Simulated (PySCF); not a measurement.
**C7H7O (SMILES [CH2]C(=O)C#CC(=C)C) (doublet): density, localisation and related maps**

The calculation's input:

```
{"job": {"kind": "epr", "basis": "pcH-1"}, "charge": 0, "multiplicity": 2}
C      3.096210    -0.400423     1.437642
C      1.965383    -1.229228     1.216026
O      1.899869    -2.413128     1.557849
C      0.873809    -0.570004     0.547138
C     -0.074376    -0.068218    -0.011129
C     -1.175451     0.527463    -0.664711
C     -1.127519     1.806175    -1.046641
C     -2.358819    -0.364341    -0.885619
H      3.961658    -0.806863     1.931635
H      3.105315     0.627130     1.121815
H     -0.258201     2.416588    -0.870797
H     -1.959391     2.272933    -1.546248
H     -2.728638    -0.736196     0.069296
H     -3.155663     0.172900    -1.393504
H     -2.068598    -1.226801    -1.484663
```

Launched as:

```sh
OMP_NUM_THREADS=1 python probes_run.py task.json out
```

Geometry: GFN2-xTB.

Level of theory: PySCF 2.14.0, density-fitted response routines, UKS B3LYP, pcH-1 on C H O, non-relativistic, mean-field spin-orbit, GIAO.

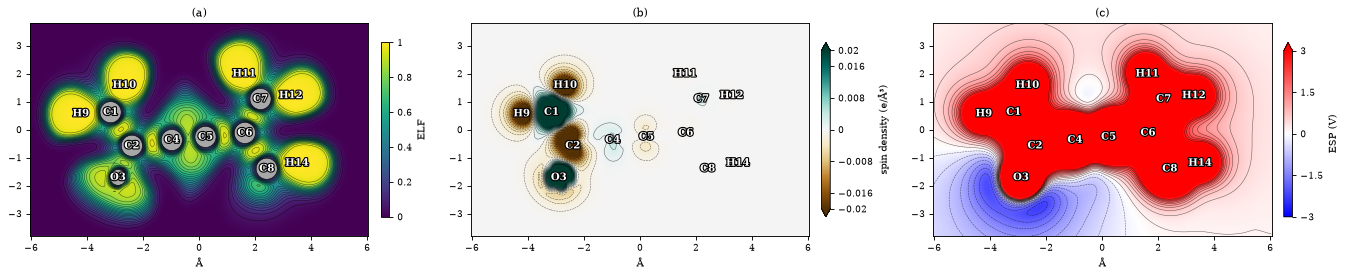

Figure 1. (a) electron localisation function; (b) spin density; (c) electrostatic potential on the plane of atoms O3, C2 and C4. Grey discs cover the atomic cores in the ELF map.

Q: What do the fields say about this system?

A: The plane passes through C, O and H nuclei. C–C (1.21 Å): the ELF peaks at about 0.85 between the atoms (a multiple bond). C–O (1.23 Å): the ELF peaks at about 0.85 between the atoms; a polar covalent bond. C–H (1.08 Å): the ELF climbs to about 1 towards the hydrogen, as it does in any bond to H; an ordinary covalent bond to hydrogen. C–C (1.34 Å): the ELF peaks at about 0.95 between the atoms (a multiple bond). The ELF also peaks beside O3, away from the bonds: non-bonding electrons, paired or unpaired. The unpaired spin (1 electron) lies mostly on C1 (about 0.6) and O3 (about 0.3), in electrons by Hirshfeld's partition. In this plane, outside the dense part of the molecule, the potential is most negative (−2.3 V) near O3.

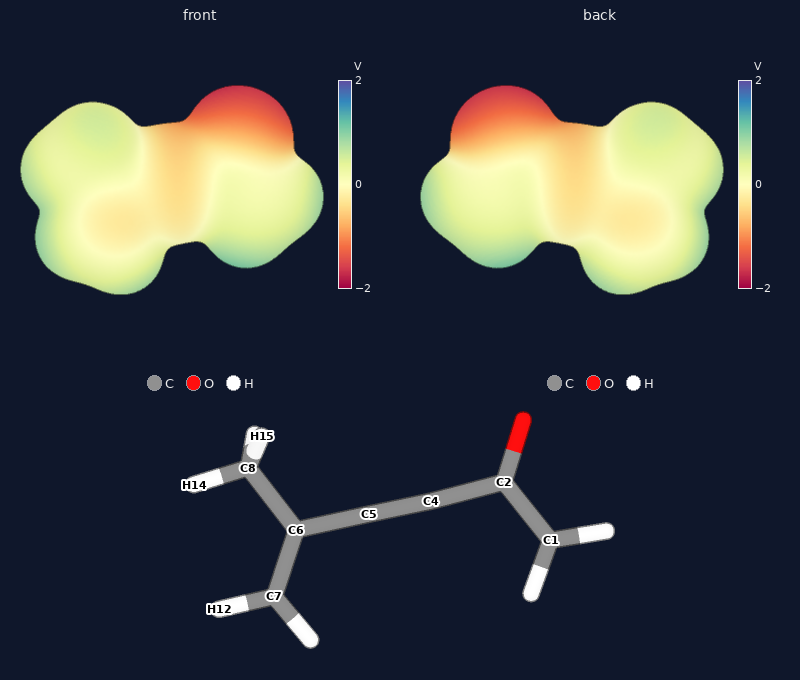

Figure 2. The electrostatic potential painted on the density surface at 0.001 e/bohr³, seen from the front and from behind; red is negative and blue positive. The bare structure is drawn below in the same view.

Q: Which sites attract a positive test charge, and which a negative one?

A: A positive charge is drawn to the negative regions and a negative charge to the positive ones. The most negative region (about −1.7 V) lies over O3, the most positive (about +1.1 V) over H10. O3 is a likely acceptor of a hydrogen bond.

Time and hardware: the PySCF run behind this (15 atoms in its input) took 64 s of wall time on one thread of Arm Neoverse V1, with a peak memory of 0.97 GiB. The host was shared, so the time is rough.
